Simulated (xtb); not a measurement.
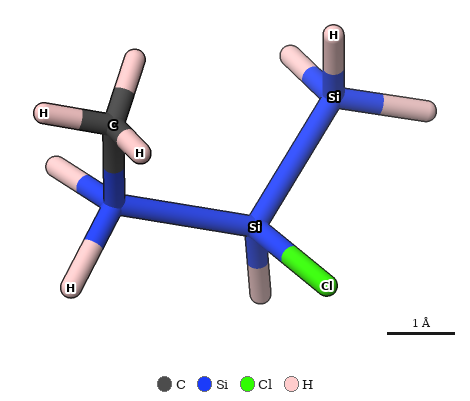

Fig. 1: The input geometry (stick view, seen at a tilt).

Geometry relaxation of CH9ClSi3 (part 1 of 4)

System: CH9ClSi3, SMILES C[SiH2][SiH]([SiH3])Cl.
Method: GFN1-xTB (xtb 6.7.1).

Input (geom.xyz):
```
14
CH9ClSi3
C     -1.66135000    -0.38776000     1.44382000
Si     0.23319000    -0.82481000     1.30584000
Si     1.29460000     0.55314000    -0.16889000
Si     0.43195000     0.53323000    -2.38696000
Cl     1.13783000     2.47931000     0.51012000
H     -2.10545000    -0.64017000     0.46487000
H     -1.76928000     0.46396000     1.84940000
H     -2.16531000    -1.08848000     2.14323000
H      0.37784000    -2.25154000     0.93032000
H      0.72507000    -0.65705000     2.73620000
H      2.84628000     0.28810000    -0.27748000
H      1.12277000     1.42688000    -3.37092000
H     -0.99983000     0.84147000    -2.33074000
H      0.57507000    -0.74566000    -2.94579000
```

File .CHRG:
```
0
```

File .UHF:
```
0
```

Launched with:
```bash
xtb --gfn 1 --opt normal --parallel 1 -- geom.xyz > out.txt
```

Log:
```
* xtb version 6.7.1
   ID    Z sym.   atoms
    1    6 C      1
    2   14 Si     2-4
    3   17 Cl     5
    4    1 H      6-14

           -------------------------------------------------
          |                Calculation Setup                |
           -------------------------------------------------

          program call               : xtb --gfn 1 --opt normal --parallel 1 -- geom.xyz
          coordinate file            : geom.xyz
          omp threads                :                     1

           -------------------------------------------------
          |                 G F N 1 - x T B                 |
           -------------------------------------------------

      * Hamiltonian:
        H0-scaling (s, p, d)           1.850000    2.250000    2.000000
        zeta-weighting                 0.000000
      * Dispersion:
        s8                             2.400000
        a1                             0.630000
        a2                             5.000000
        s9                             0.000000
      * Repulsion:
        kExp                           1.500000
        rExp                           1.000000
      * Coulomb:
        alpha                          2.000000
        third order                    atomic
        anisotropic                    false
      * Halogen bond correction:
        rad-scale                      1.300000
        damping                        0.440000

          ...................................................
          :                      SETUP                      :
          :.................................................:
          :  # basis functions                  62          :
          :  # atomic orbitals                  58          :
          :  # shells                           32          :
          :  # electrons                        32          :
          :  # halogen bonds                     0          :
          :  max. iterations                   250          :
          :  Hamiltonian                  GFN1-xTB          :
          :  restarted?                      false          :
          :  GBSA solvation                  false          :
          :  PC potential                    false          :
          :  electronic temp.          300.0000000     K    :
          :  accuracy                    1.0000000          :
          :  -> integral cutoff          0.2500000E+02      :
          :  -> integral neglect         0.1000000E-07      :
          :  -> SCF convergence          0.1000000E-05 Eh   :
          :  -> wf. convergence          0.2000000E-04 e    :
          :  Broyden damping             0.4000000          :
          :  net charge                          0          :
          :  unpaired electrons                  0          :
          ...................................................

 iter      E             dE          RMSdq      gap      omega  full diag
   1    -16.9410112 -0.169410E+02  0.611E+00    3.71       0.0  T
   2    -16.9613312 -0.203200E-01  0.358E+00    3.53       1.0  T
   3    -16.9626738 -0.134266E-02  0.470E-01    3.40       1.0  T
   4    -16.9636878 -0.101393E-02  0.821E-02    3.46       1.0  T
   5    -16.9637688 -0.810475E-04  0.248E-02    3.45       1.1  T
   6    -16.9637714 -0.261659E-05  0.911E-03    3.45       2.9  T
   7    -16.9637716 -0.202870E-06  0.364E-03    3.45       7.3  T
   8    -16.9637717 -0.316186E-07  0.446E-04    3.45      59.9  T
   9    -16.9637717 -0.943967E-09  0.105E-04    3.45     254.3  T
  10    -16.9637717 -0.213412E-10  0.554E-05    3.45     482.0  T

   *** convergence criteria satisfied after 10 iterations ***

         #    Occupation            Energy/Eh            Energy/eV
      -------------------------------------------------------------
         1        2.0000           -0.9278735             -25.2487
       ...           ...                  ...                  ...
        10        2.0000           -0.4894759             -13.3193
        11        2.0000           -0.4831596             -13.1474
        12        2.0000           -0.4783034             -13.0153
        13        2.0000           -0.4735936             -12.8871
        14        2.0000           -0.4494340             -12.2297
        15        2.0000           -0.4342161             -11.8156
        16        2.0000           -0.4007946             -10.9062 (HOMO)
        17                         -0.2738958              -7.4531 (LUMO)
        18                         -0.2639233              -7.1817
        19                         -0.2326239              -6.3300
        20                         -0.2025392              -5.5114
        21                         -0.1867130              -5.0807
       ...                                ...                  ...
        58                          1.7774161              48.3660
      -------------------------------------------------------------
                  HL-Gap            0.1268987 Eh            3.4531 eV
             Fermi-level           -0.3373452 Eh           -9.1796 eV

 SCC (total)                   0 d,  0 h,  0 min,  0.040 sec
 SCC setup                      ...        0 min,  0.000 sec (  0.444%)
 Dispersion                     ...        0 min,  0.000 sec (  0.186%)
 classical contributions        ...        0 min,  0.000 sec (  0.078%)
 integral evaluation            ...        0 min,  0.010 sec ( 25.297%)
 iterations                     ...        0 min,  0.010 sec ( 25.153%)
 molecular gradient             ...        0 min,  0.019 sec ( 47.882%)
 printout                       ...        0 min,  0.000 sec (  0.916%)

         :::::::::::::::::::::::::::::::::::::::::::::::::::::
         ::                     SUMMARY                     ::
         :::::::::::::::::::::::::::::::::::::::::::::::::::::
         :: total energy             -16.806184597049 Eh    ::
         :: gradient norm              0.224346350506 Eh/a0 ::
         :: HOMO-LUMO gap              3.453090666974 eV    ::
         ::.................................................::
         :: SCC energy               -16.963771668566 Eh    ::
         :: -> electrostatic           0.009152451748 Eh    ::
         :: repulsion energy           0.164120334201 Eh    ::
         :: dispersion energy         -0.006533262684 Eh    ::
         :: halogen bond corr.         0.000000000000 Eh    ::
         :: add. restraining           0.000000000000 Eh    ::
         :: total charge               0.000000000000 e     ::
         :::::::::::::::::::::::::::::::::::::::::::::::::::::

      -----------------------------------------------------------
     |                   =====================                   |
     |                        A N C O P T                        |
     |                   =====================                   |
     |               Approximate Normal Coordinate               |
     |                Rational Function Optimizer                |
      -----------------------------------------------------------
      -----------------------------------------------------------
     |                   =====================                   |
     |                        A N C O P T                        |
     |                   =====================                   |
     |               Approximate Normal Coordinate               |
     |                Rational Function Optimizer                |
      -----------------------------------------------------------

          ...................................................
          :                      SETUP                      :
          :.................................................:
          :   optimization level            normal          :
          :   max. optcycles                   200          :
          :   ANC micro-cycles                  20          :
          :   degrees of freedom                36          :
          :.................................................:
          :   RF solver                   davidson          :
          :   write xtbopt.log                true          :
          :   linear?                        false          :
          :   energy convergence         0.5000000E-05 Eh   :
          :   grad. convergence          0.1000000E-02 Eh/α :
          :   maxmium RF displ.          1.0000000          :
          :   Hlow (freq-cutoff)         0.1000000E-01      :
          :   Hmax (freq-cutoff)         5.0000000          :
          :   S6 in model hess.         20.0000000          :
          ...................................................

generating ANC from exact Hessian ...
Using Lindh-Hessian (1995)
 Shifting diagonal of input Hessian by    1.0370985003532377E-002
 Lowest  eigenvalues of input Hessian
    0.010000    0.010073    0.000000    0.000000    0.000000    0.000000
    0.000000    0.000000    0.010520    0.010887    0.011205    0.011609
    0.012077    0.012328    0.012532    0.013519    0.014774    0.014929
 Highest eigenvalues
    0.521811    0.554138    0.686979    0.842851    1.026972    1.520255

........................................................................
.............................. CYCLE    1 ..............................
........................................................................

 iter      E             dE          RMSdq      gap      omega  full diag
   1    -16.9637717 -0.169638E+02  0.621E-06    3.45       0.0  T
   2    -16.9637717 -0.781597E-13  0.313E-06    3.45    8539.3  T
   3    -16.9637717 -0.710543E-14  0.813E-07    3.45   32864.6  T
     SCC iter.                  ...        0 min,  0.003 sec
     gradient                   ...        0 min,  0.019 sec
 * total energy  :   -16.8061846 Eh     change       -0.1992362E-10 Eh
   gradient norm :     0.2243461 Eh/α   predicted     0.0000000E+00 (-100.00%)
   displ. norm   :     0.3319130 α      lambda       -0.4762847E-01
   maximum displ.:     0.1324717 α      in ANC's #22, #36, #15, ...

........................................................................
.............................. CYCLE    2 ..............................
........................................................................

 iter      E             dE          RMSdq      gap      omega  full diag
   1    -16.9669554 -0.169670E+02  0.157E-01    3.50       0.0  T
   2    -16.9670335 -0.781374E-04  0.766E-02    3.51       1.0  T
   3    -16.9670392 -0.570340E-05  0.169E-02    3.50       1.6  T
   4    -16.9670398 -0.657380E-06  0.692E-03    3.50       3.9  T
   5    -16.9670399 -0.549550E-07  0.171E-03    3.50      15.6  T
   6    -16.9670399 -0.597347E-08  0.417E-04    3.50      64.1  T
   7    -16.9670399 -0.255660E-09  0.416E-05    3.50     642.4  T
   8    -16.9670399 -0.324363E-11  0.116E-05    3.50    2310.4  T
     SCC iter.                  ...        0 min,  0.007 sec
     gradient                   ...        0 min,  0.018 sec
 * total energy  :   -16.8322644 Eh     change       -0.2607979E-01 Eh
   gradient norm :     0.0554908 Eh/α   predicted    -0.2643776E-01 (   1.37%)
   displ. norm   :     0.3417535 α      lambda       -0.1142485E-01
   maximum displ.:     0.1446450 α      in ANC's #15, #12, #22, ...

........................................................................
.............................. CYCLE    3 ..............................
........................................................................

 iter      E             dE          RMSdq      gap      omega  full diag
   1    -16.9678166 -0.169678E+02  0.112E-01    3.57       0.0  T
   2    -16.9678862 -0.695801E-04  0.588E-02    3.57       1.0  T
   3    -16.9678891 -0.292780E-05  0.190E-02    3.57       1.4  T
   4    -16.9678895 -0.360128E-06  0.605E-03    3.57       4.4  T
   5    -16.9678895 -0.549953E-07  0.120E-03    3.57      22.3  T
   6    -16.9678895 -0.587718E-08  0.350E-04    3.57      76.4  T
   7    -16.9678895 -0.104386E-09  0.112E-04    3.57     238.7  T
   8    -16.9678895 -0.103633E-10  0.842E-06    3.57    3173.1  T
     SCC iter.                  ...        0 min,  0.004 sec
     gradient                   ...        0 min,  0.012 sec
 * total energy  :   -16.8356808 Eh     change       -0.3416467E-02 Eh
   gradient norm :     0.0274812 Eh/α   predicted    -0.6379612E-02 (  86.73%)
   displ. norm   :     0.2223076 α      lambda       -0.3503655E-02
   maximum displ.:     0.1105835 α      in ANC's #7, #16, #9, ...

........................................................................
.............................. CYCLE    4 ..............................
........................................................................

 iter      E             dE          RMSdq      gap      omega  full diag
   1    -16.9711748 -0.169712E+02  0.627E-02    3.56       0.0  T
   2    -16.9712223 -0.474934E-04  0.309E-02    3.56       1.0  T
   3    -16.9712237 -0.133513E-05  0.150E-02    3.55       1.8  T
   4    -16.9712237 -0.603601E-07  0.227E-03    3.55      11.8  T
   5    -16.9712237 -0.207596E-07  0.738E-04    3.55      36.2  T
   6    -16.9712237 -0.188489E-08  0.266E-04    3.55     100.4  T
   7    -16.9712237 -0.428066E-10  0.870E-05    3.55     307.2  T
   8    -16.9712237 -0.163638E-10  0.746E-06    3.55    3581.8  T
     SCC iter.                  ...        0 min,  0.006 sec
     gradient                   ...        0 min,  0.017 sec
 * total energy  :   -16.8372005 Eh     change       -0.1519652E-02 Eh
   gradient norm :     0.0100159 Eh/α   predicted    -0.1838406E-02 (  20.98%)
   displ. norm   :     0.1544387 α      lambda       -0.8492190E-03
   maximum displ.:     0.0926363 α      in ANC's #11, #12, #5, ...

........................................................................
.............................. CYCLE    5 ..............................
........................................................................

 iter      E             dE          RMSdq      gap      omega  full diag
   1    -16.9699943 -0.169700E+02  0.303E-02    3.55       0.0  T
   2    -16.9700006 -0.622130E-05  0.143E-02    3.55       1.9  T
   3    -16.9700008 -0.233803E-06  0.601E-03    3.55       4.4  T
   4    -16.9700008 -0.156062E-07  0.112E-03    3.55      23.8  T
   5    -16.9700008 -0.581574E-08  0.382E-04    3.55      69.9  T
   6    -16.9700008 -0.405450E-09  0.119E-04    3.55     225.4  T
   7    -16.9700008 -0.261124E-11  0.141E-05    3.55    1900.3  T
     SCC iter.                  ...        0 min,  0.006 sec
     gradient                   ...        0 min,  0.018 sec
 * total energy  :   -16.8374207 Eh     change       -0.2201621E-03 Eh
   gradient norm :     0.0065556 Eh/α   predicted    -0.4347357E-03 (  97.46%)
   displ. norm   :     0.0799021 α      lambda       -0.2781478E-03
   maximum displ.:     0.0316033 α      in ANC's #8, #15, #7, ...

........................................................................
.............................. CYCLE    6 ..............................
........................................................................

 iter      E             dE          RMSdq      gap      omega  full diag
   1    -16.9712311 -0.169712E+02  0.168E-02    3.56       0.0  T
   2    -16.9712327 -0.162604E-05  0.846E-03    3.56       3.2  T
   3    -16.9712328 -0.954326E-07  0.280E-03    3.56       9.6  T
   4    -16.9712328 -0.795439E-08  0.703E-04    3.56      38.0  T
   5    -16.9712328 -0.144274E-08  0.182E-04    3.56     147.1  T
   6    -16.9712328 -0.752536E-10  0.720E-05    3.56     371.3  T
     SCC iter.                  ...        0 min,  0.005 sec
     gradient                   ...        0 min,  0.018 sec
 * total energy  :   -16.8375505 Eh     change       -0.1298424E-03 Eh
   gradient norm :     0.0033337 Eh/α   predicted    -0.1399599E-03 (   7.79%)
   displ. norm   :     0.0678180 α      lambda       -0.9184272E-04
   maximum displ.:     0.0350280 α      in ANC's #4, #3, #8, ...

........................................................................
.............................. CYCLE    7 ..............................
........................................................................

 iter      E             dE          RMSdq      gap      omega  full diag
   1    -16.9713337 -0.169713E+02  0.120E-02    3.56       0.0  T
   2    -16.9713353 -0.153887E-05  0.616E-03    3.56       4.3  T
   3    -16.9713354 -0.806268E-07  0.250E-03    3.56      10.7  T
   4    -16.9713354 -0.320504E-08  0.499E-04    3.56      53.6  T
   5    -16.9713354 -0.843169E-09  0.130E-04    3.56     205.4  T
   6    -16.9713354 -0.578524E-10  0.467E-05    3.56     572.3  T
     SCC iter.                  ...        0 min,  0.005 sec
     gradient                   ...        0 min,  0.018 sec
 * total energy  :   -16.8375843 Eh     change       -0.3378969E-04 Eh
   gradient norm :     0.0028576 Eh/α   predicted    -0.4613027E-04 (  36.52%)
   displ. norm   :     0.0495137 α      lambda       -0.4048784E-04
   maximum displ.:     0.0311745 α      in ANC's #3, #4, #5, ...
```

Run time: the xtb run behind this (14 atoms in its input) took 0.68 s of wall time on one thread of Intel Xeon at 2.7 GHz. The host was shared, so the time is rough.
